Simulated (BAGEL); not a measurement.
# One shape, several levels: C3H4BCl (SMILES ClBC1C=C1)

Aim: a comparison of 3 runs (B3LYP/cc-pVDZ, PBE0/cc-pVDZ, RI-MP2/cc-pVDZ) of C3H4BCl. 

Program for the calculation: BAGEL 1.2.2.

2 further runs of the same task are left out: 2 that didn't finish.

### 1 Starting point

The species is C3H4BCl (9 atoms), meant as a singlet with charge 0. As SMILES, `ClBC1C=C1`. The coordinates come from a GFN2-xTB relaxation. This is one conformer, not always the lowest.

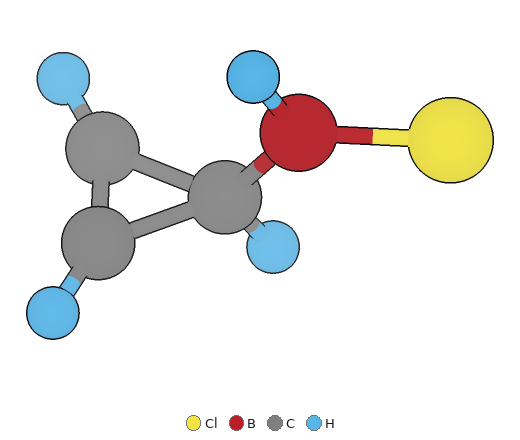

The structure, seen from a chosen angle (chlorine yellow, boron red, carbon grey, hydrogen blue).

### 2 A single-point energy at B3LYP/cc-pVDZ (density fitting with qzvpp-jkfit) (run 1)

File input.json:

```json
{ "bagel": [

{
  "title": "molecule",
  "basis": "cc-pvdz.json",
  "df_basis": "qzvpp-jkfit",
  "angstrom": "true",
  "geometry": [
    { "atom": "Cl", "xyz": [    0.540070,    1.293370,   -2.535530 ] },
    { "atom": "B", "xyz": [   -0.156840,    0.945200,   -1.023000 ] },
    { "atom": "C", "xyz": [    0.367480,   -0.245270,   -0.198310 ] },
    { "atom": "C", "xyz": [   -0.566260,   -1.010190,    0.751790 ] },
    { "atom": "C", "xyz": [    0.283750,   -0.243440,    1.334630 ] },
    { "atom": "H", "xyz": [   -1.039200,    1.621410,   -0.646580 ] },
    { "atom": "H", "xyz": [    1.186080,   -0.836520,   -0.612910 ] },
    { "atom": "H", "xyz": [   -1.361990,   -1.710390,    0.743850 ] },
    { "atom": "H", "xyz": [    0.746910,    0.185840,    2.186060 ] }
  ]
},
{
  "title": "ks",
  "xc_func": "b3lyp"
},
{
  "title": "print",
  "file": "orbitals.molden",
  "orbitals": "true"
}

]}
```

The basis set cc-pVDZ is read from a file made from the Basis Set Exchange's data (not shown).

Command:

```console
BAGEL_NUM_THREADS=1 BAGEL input.json > input.out
```

The log of the run:

```text
* using 1 threads per process

  ===============================================================
  ===============================================================

  *** Geometry ***

  { "atom" : "Cl", "xyz" : [      1.020584,      2.444115,     -4.791457 ] },
  { "atom" : "B", "xyz" : [     -0.296385,      1.786169,     -1.933190 ] },
  { "atom" : "C", "xyz" : [      0.694437,     -0.463493,     -0.374752 ] },
  { "atom" : "C", "xyz" : [     -1.070076,     -1.908982,      1.420677 ] },
  { "atom" : "C", "xyz" : [      0.536210,     -0.460035,      2.522085 ] },
  { "atom" : "H", "xyz" : [     -1.963803,      3.064021,     -1.221859 ] },
  { "atom" : "H", "xyz" : [      2.241366,     -1.580794,     -1.158232 ] },
  { "atom" : "H", "xyz" : [     -2.573788,     -3.232169,      1.405673 ] },
  { "atom" : "H", "xyz" : [      1.411455,      0.351187,      4.131055 ] },

  Number of auxiliary basis functions:      500

  Since a DF basis is specified, we compute 2- and 3-index integrals:
    o Being stored without compression. Storage requirement is 0.035 GB

  Number of basis functions:       94
  Number of electrons      :       44

    * METHOD: MOLECULE                             0.23

  *** Kohn-Sham DFT ***

    * Removing 17666 points whose weight is below 1.00e-10
    * Grid points: 116488

  === Nuclear Repulsion ===
   170.2990758592

       - DIIS with orbital gradients will be used.

  === KS iteration (b3lyp / cc-pvdz.json) ===
      0       -561.28893185          0.09615984           0.36
      1       -536.11946313          0.14654232           0.35
      2       -523.97328262          0.11285998           0.35
      3       -560.08203060          0.14461564           0.35
      4       -595.64502630          0.07525208           0.35
      5       -601.34245136          0.02027548           0.35
      6       -601.61590437          0.01290833           0.35
      7       -601.73297571          0.00228359           0.35
      8       -601.73576049          0.00052593           0.35
      9       -601.73582741          0.00048800           0.35
     10       -601.73599020          0.00005309           0.35
     11       -601.73599115          0.00004027           0.35
     12       -601.73599193          0.00001019           0.35
     13       -601.73599199          0.00000317           0.35
     14       -601.73599200          0.00000084           0.35
     15       -601.73599200          0.00000033           0.35
     16       -601.73599200          0.00000017           0.35
     17       -601.73599200          0.00000003           0.35
     18       -601.73599200          0.00000001           0.35
     19       -601.73599200          0.00000000           0.35
    * SCF iteration converged.

    * Permanent dipole moment:
           (    0.095424,     0.395861,    -0.673574) a.u.

    * METHOD: KS                                   7.66

    * METHOD: PRINT                                0.01

  ===============================================================
```

It took 8.1 s on 1 thread of Arm Neoverse V2, shared host; peak memory 0.5 GiB.

### 3 A single-point energy at PBE0/cc-pVDZ (density fitting with qzvpp-jkfit) (run 2)

File calc.json:

```json
{ "bagel": [

{
  "title": "molecule",
  "basis": "cc-pvdz.json",
  "df_basis": "qzvpp-jkfit",
  "angstrom": true,
  "geometry": [
    { "atom": "Cl", "xyz": [    0.540070,    1.293370,   -2.535530 ] },
    { "atom": "B", "xyz": [   -0.156840,    0.945200,   -1.023000 ] },
    { "atom": "C", "xyz": [    0.367480,   -0.245270,   -0.198310 ] },
    { "atom": "C", "xyz": [   -0.566260,   -1.010190,    0.751790 ] },
    { "atom": "C", "xyz": [    0.283750,   -0.243440,    1.334630 ] },
    { "atom": "H", "xyz": [   -1.039200,    1.621410,   -0.646580 ] },
    { "atom": "H", "xyz": [    1.186080,   -0.836520,   -0.612910 ] },
    { "atom": "H", "xyz": [   -1.361990,   -1.710390,    0.743850 ] },
    { "atom": "H", "xyz": [    0.746910,    0.185840,    2.186060 ] }
  ]
},
{ "title": "ks", "xc_func": "pbe0" },
{ "title": "print", "file": "orbitals.molden", "orbitals": true }

]}
```

The basis set cc-pVDZ is read from a file made from the Basis Set Exchange's data (not shown).

Command:

```console
BAGEL_NUM_THREADS=1 BAGEL calc.json > calc.out
```

The log of the run:

```text
* using 1 threads per process

  ===============================================================
  ===============================================================

  *** Geometry ***

  { "atom" : "Cl", "xyz" : [      1.020584,      2.444115,     -4.791457 ] },
  { "atom" : "B", "xyz" : [     -0.296385,      1.786169,     -1.933190 ] },
  { "atom" : "C", "xyz" : [      0.694437,     -0.463493,     -0.374752 ] },
  { "atom" : "C", "xyz" : [     -1.070076,     -1.908982,      1.420677 ] },
  { "atom" : "C", "xyz" : [      0.536210,     -0.460035,      2.522085 ] },
  { "atom" : "H", "xyz" : [     -1.963803,      3.064021,     -1.221859 ] },
  { "atom" : "H", "xyz" : [      2.241366,     -1.580794,     -1.158232 ] },
  { "atom" : "H", "xyz" : [     -2.573788,     -3.232169,      1.405673 ] },
  { "atom" : "H", "xyz" : [      1.411455,      0.351187,      4.131055 ] },

  Number of auxiliary basis functions:      500

  Since a DF basis is specified, we compute 2- and 3-index integrals:
    o Being stored without compression. Storage requirement is 0.035 GB

  Number of basis functions:       94
  Number of electrons      :       44

    * METHOD: MOLECULE                             0.23

  *** Kohn-Sham DFT ***

    * Removing 17666 points whose weight is below 1.00e-10
    * Grid points: 116488

  === Nuclear Repulsion ===
   170.2990758592

       - DIIS with orbital gradients will be used.

  === KS iteration (pbe0 / cc-pvdz.json) ===
      0       -560.99123891          0.09585768           0.35
      1       -536.27088643          0.14531434           0.34
      2       -523.87879289          0.11415369           0.34
      3       -561.45739889          0.15278779           0.34
      4       -595.12943804          0.07521281           0.34
      5       -601.05585497          0.01847532           0.34
      6       -601.26310894          0.01355820           0.34
      7       -601.38963833          0.00250050           0.34
      8       -601.39281229          0.00044427           0.34
      9       -601.39297942          0.00025234           0.34
     10       -601.39301944          0.00008267           0.34
     11       -601.39302336          0.00002025           0.34
     12       -601.39302351          0.00001468           0.34
     13       -601.39302362          0.00000213           0.34
     14       -601.39302362          0.00000076           0.34
     15       -601.39302362          0.00000015           0.34
     16       -601.39302362          0.00000004           0.34
     17       -601.39302362          0.00000002           0.34
     18       -601.39302362          0.00000001           0.34
    * SCF iteration converged.

    * Permanent dipole moment:
           (    0.105642,     0.402927,    -0.698106) a.u.

    * METHOD: KS                                   7.11

    * METHOD: PRINT                                0.01

  ===============================================================
```

Wall time 7.5 s (1 thread of Arm Neoverse V2, shared host); peak memory 0.5 GiB.

### 4 A single-point energy at RI-MP2/cc-pVDZ (density fitting with qzvpp-jkfit) (run 3)

File job.json:

```json
{ "bagel": [

{
  "title": "molecule",
  "basis": "cc-pvdz.json",
  "df_basis": "qzvpp-jkfit",
  "angstrom": true,
  "geometry": [
    { "atom": "Cl", "xyz": [       0.540070,       1.293370,      -2.535530 ] },
    { "atom": "B", "xyz": [      -0.156840,       0.945200,      -1.023000 ] },
    { "atom": "C", "xyz": [       0.367480,      -0.245270,      -0.198310 ] },
    { "atom": "C", "xyz": [      -0.566260,      -1.010190,       0.751790 ] },
    { "atom": "C", "xyz": [       0.283750,      -0.243440,       1.334630 ] },
    { "atom": "H", "xyz": [      -1.039200,       1.621410,      -0.646580 ] },
    { "atom": "H", "xyz": [       1.186080,      -0.836520,      -0.612910 ] },
    { "atom": "H", "xyz": [      -1.361990,      -1.710390,       0.743850 ] },
    { "atom": "H", "xyz": [       0.746910,       0.185840,       2.186060 ] }
  ]
},

{ "title": "hf" },

{ "title": "mp2", "ncore": 9 }

]}
```

The basis set cc-pVDZ is read from a file made from the Basis Set Exchange's data (not shown).

Command:

```console
BAGEL_NUM_THREADS=1 BAGEL job.json > job.out
```

The log of the run:

```text
* using 1 threads per process

  ===============================================================
  ===============================================================

  *** Geometry ***

  { "atom" : "Cl", "xyz" : [      1.020584,      2.444115,     -4.791457 ] },
  { "atom" : "B", "xyz" : [     -0.296385,      1.786169,     -1.933190 ] },
  { "atom" : "C", "xyz" : [      0.694437,     -0.463493,     -0.374752 ] },
  { "atom" : "C", "xyz" : [     -1.070076,     -1.908982,      1.420677 ] },
  { "atom" : "C", "xyz" : [      0.536210,     -0.460035,      2.522085 ] },
  { "atom" : "H", "xyz" : [     -1.963803,      3.064021,     -1.221859 ] },
  { "atom" : "H", "xyz" : [      2.241366,     -1.580794,     -1.158232 ] },
  { "atom" : "H", "xyz" : [     -2.573788,     -3.232169,      1.405673 ] },
  { "atom" : "H", "xyz" : [      1.411455,      0.351187,      4.131055 ] },

  Number of auxiliary basis functions:      500

  Since a DF basis is specified, we compute 2- and 3-index integrals:
    o Being stored without compression. Storage requirement is 0.035 GB

  Number of basis functions:       94
  Number of electrons      :       44

    * METHOD: MOLECULE                             0.23

  *** RHF ***

  === Nuclear Repulsion ===
   170.2990758592

      * DIIS with orbital gradients will be used.

  === RHF iteration (cc-pvdz.json) ===
      0       -599.94953115          0.01151413           0.06
      1       -600.05322846          0.00499896           0.06
      2       -600.06617820          0.00137281           0.06
      3       -600.06766320          0.00019184           0.06
      4       -600.06770255          0.00007001           0.06
      5       -600.06770820          0.00002377           0.06
      6       -600.06770882          0.00000732           0.06
      7       -600.06770888          0.00000163           0.06
      8       -600.06770889          0.00000036           0.06
      9       -600.06770889          0.00000012           0.06
     10       -600.06770889          0.00000004           0.06
     11       -600.06770889          0.00000002           0.06
     12       -600.06770889          0.00000001           0.06
    * SCF iteration converged.

    * Permanent dipole moment:
           (    0.169865,     0.379085,    -0.764436) a.u.

    * METHOD: HF                                   0.94

  *** RHF ***

  === Nuclear Repulsion ===
   170.2990758592

      * DIIS with orbital gradients will be used.

  === RHF iteration (cc-pvdz.json) ===
      0       -600.06770889          0.00000000           0.06
    * SCF iteration converged.

    * Permanent dipole moment:
           (    0.169866,     0.379085,    -0.764436) a.u.

  === DF-MP2 calculation ===

    * freezing 9 orbitals
    * 3-index integral transformation done
    * assembly done

      MP2 correlation energy:   -0.6073772277      0.04

      MP2 total energy:       -600.6750861130

    * METHOD: MP2                                  0.17

  ===============================================================
```

Run time: 1.5 s. Hardware: 1 thread of Arm Neoverse V2, shared host; peak memory 0.14 GiB.

### 5 All runs side by side

```csv
run,level,frozen core orbitals,energy (Eh),dipole moment (D),HOMO energy (eV),LUMO energy (eV),wall time
1,B3LYP/cc-pVDZ (density fitting with qzvpp-jkfit),–,-601.735992,2.00,-6.99,-1.22,8.1 s
2,PBE0/cc-pVDZ (density fitting with qzvpp-jkfit),–,-601.393024,2.07,-7.24,-1.06,7.5 s
3,RI-MP2/cc-pVDZ (density fitting with qzvpp-jkfit),9,-600.675086,–,–,–,1.5 s
```

### 6 Summary of results

| quantity | value |
| --- | --- |
| run 3: total energy | -600.67509 Eh |
| run 3: correlation energy (9 core orbitals frozen) | -607.4 mEh |

**Reading.** Totals of different functionals can't be ranked against each other. All runs together took 17 s, the longest 8.1 s.
